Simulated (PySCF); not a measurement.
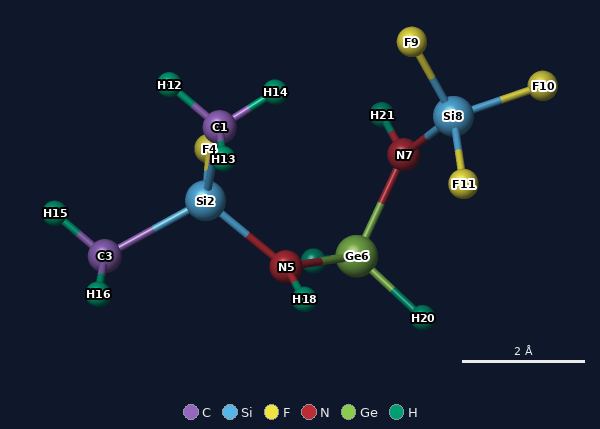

Figure 1. The structure as given in the input (ball-and-stick view, seen at a tilt; atoms are numbered from 1 in the order of the input). Sticks mark near contacts. Bond lengths as drawn: C–H 1.08 to 1.09 Å, C–Si 1.89 Å, F–Si 1.58 to 1.63 Å, Ge–H 1.50 Å, Ge–N 1.81 to 1.84 Å, H–N 1.01 Å and N–Si 1.69 to 1.73 Å.

## C2H10F4GeN2Si2: NMR shielding calculation

- system: C2H10F4GeN2Si2, SMILES C[Si](C)(F)[NH][GeH2][NH][Si](F)(F)F
- method: GIAO HF/6-31G* NMR shielding, non-relativistic, gas phase (PySCF 2.14.0)

The geometry comes from this level: GFN2-xTB. Figures and captions count atoms from 1; the log counts them from 0 in places.

**What the program printed**
```
final grid: 181432 points
cycle   1  E = -3241.3153800239  dE =  6.156e-01  |g| = 9.425e-01  |ddm| = 4.105e+00
cycle   2  E = -3241.4663591299  dE = -1.510e-01  |g| = 5.024e-01  |ddm| = 1.016e+00
cycle   3  E = -3241.5062531534  dE = -3.989e-02  |g| = 7.312e-02  |ddm| = 3.278e-01
cycle   4  E = -3241.5080108427  dE = -1.758e-03  |g| = 1.271e-02  |ddm| = 1.074e-01
cycle   5  E = -3241.5080679890  dE = -5.715e-05  |g| = 4.612e-03  |ddm| = 2.134e-02
cycle   6  E = -3241.5080741812  dE = -6.192e-06  |g| = 1.150e-03  |ddm| = 5.419e-03
cycle   7  E = -3241.5080749016  dE = -7.204e-07  |g| = 2.860e-04  |ddm| = 2.487e-03
cycle   8  E = -3241.5080749445  dE = -4.294e-08  |g| = 1.058e-04  |ddm| = 5.775e-04
cycle   9  E = -3241.5080749489  dE = -4.380e-09  |g| = 3.173e-05  |ddm| = 1.772e-04
cycle  10  E = -3241.5080749493  dE = -3.947e-10  |g| = 7.234e-06  |ddm| = 5.472e-05
converged SCF energy = -3241.5080749493

GIAO shielding tensors (ppm)
atom      isotropic    diamagn.    paramagn.     s11        s22        s33       span
  0 C      200.047     256.087     -56.040    194.762    197.088    208.292     13.529
  1 Si     434.772     878.332    -443.561    407.565    428.054    468.696     61.130
  2 C      198.651     251.837     -53.186    192.885    194.862    208.207     15.322
  3 F      384.727     476.312     -91.585    362.982    387.774    403.425     40.443
  4 N      247.541     328.583     -81.043    218.117    259.264    265.241     47.124
  5 Ge    1688.429    2757.673   -1069.244   1618.926   1705.849   1740.512    121.586
  6 N      255.938     328.156     -72.219    231.561    261.731    274.521     42.960
  7 Si     522.870     873.421    -350.550    492.879    505.570    570.161     77.283
  8 F      370.246     472.160    -101.915    333.731    339.692    437.314    103.583
  9 F      365.218     466.247    -101.029    325.781    333.152    436.722    110.941
 10 F      380.054     471.584     -91.530    342.498    354.261    443.403    100.905
 11 H       32.762      31.932       0.830     28.232     29.837     40.218     11.987
 12 H       33.025      32.924       0.101     29.588     30.046     39.441      9.853
 13 H       32.242      35.110      -2.869     25.642     30.921     40.162     14.521
 14 H       32.811      30.269       2.542     28.223     30.236     39.974     11.751
 15 H       32.984      30.681       2.303     28.751     30.740     39.462     10.711
 16 H       32.527      30.714       1.812     27.481     31.077     39.022     11.542
 17 H       33.041      34.621      -1.580     25.090     29.634     44.400     19.311
 18 H       27.974      30.629      -2.655     21.103     22.824     39.996     18.893
 19 H       28.044      29.806      -1.762     20.995     22.843     40.294     19.299
 20 H       32.124      32.047       0.076     24.032     28.319     44.020     19.989
```

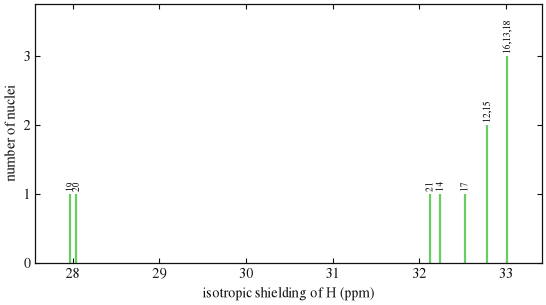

Figure 2. Isotropic shieldings of the hydrogen nuclei in this fixed geometry, labelled by atom number; shielding grows to the right, so chemical shift grows to the left. The least shielded is H19 (28.0 ppm), the most shielded H18 (33.0 ppm).

This output came from the following input.

**Input**
```
{"job": {"xc": "HF", "basis": "6-31G*", "kind": "nmr", "pop": false}, "charge": 0, "multiplicity": 1}
C     -0.712395     0.767957    -1.812151
Si    -1.300678    -0.063256    -0.215883
C     -3.180555    -0.081422     0.018492
F     -0.819485    -1.621211    -0.256952
N     -0.486229     0.466758     1.219349
Ge     0.741562    -0.542843     2.081986
N      2.101033    -1.036800     0.940499
Si     3.010959     0.073056     0.055610
F      2.808044     0.067949    -1.519345
F      4.578250    -0.064549     0.249672
F      2.659158     1.548908     0.510316
H     -1.208483     0.339290    -2.677425
H     -0.924875     1.832327    -1.807827
H      0.357541     0.645177    -1.949215
H     -3.666133    -0.566240    -0.821961
H     -3.583667     0.922565     0.094953
H     -3.458962    -0.619683     0.919248
H     -0.467244     1.457770     1.391197
H      0.141815    -1.835863     2.533767
H      1.333646     0.308384     3.163124
H      2.067778    -1.981330     0.594434
```

The first line tells a small driver script what to run in PySCF; the rest is the geometry in Å.

Command:
```bash
OMP_NUM_THREADS=1 python <driver script> task.json out
```

**Results in brief**

- outcome: converged
- total energy: −3241.508075 hartree
- HOMO: −10.69 eV
- LUMO: 3.82 eV
- dipole moment: 2.99 D
- isotropic shielding, C: 198.7 to 200.0 ppm
- isotropic shielding, Si: 434.8 to 522.9 ppm
- isotropic shielding, F: 365.2 to 384.7 ppm
- isotropic shielding, N: 247.5 to 255.9 ppm
- isotropic shielding, Ge: 1688.4 ppm
- hardware: 1 CPU thread, shared host
- wall time: 30 s
- peak memory: 0.98 GiB

Spin–orbit coupling is left out, which matters for the heavy atoms.

Hardware: one thread of Arm Neoverse V1. The machine was shared with other jobs.
